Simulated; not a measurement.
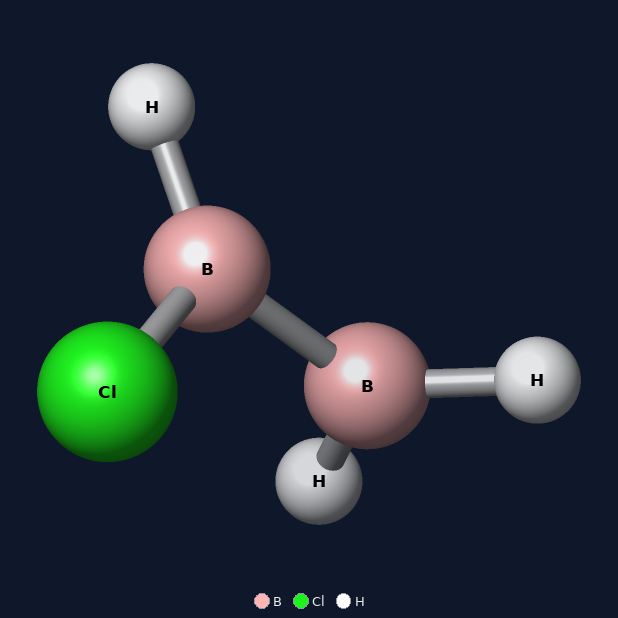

The geometry was computed by an optimisation with PBE0-D4/def2-TZVP. No frequency run is at hand to confirm it as a minimum. Method: RKS PBE0-D4/def2-TZVPP.

> Give the LUMO energy (Kohn–Sham orbital) at this level.

−2.10 eV.

> What is the HOMO energy (Kohn–Sham orbital)?

−8.10 eV.

The PBE0-D4/def2-TZVPP run behind this (6 atoms in its input) needed 0.95 s of wall time on 2 threads of Intel Xeon 6975P-C. The host was shared, and the program was a development build.
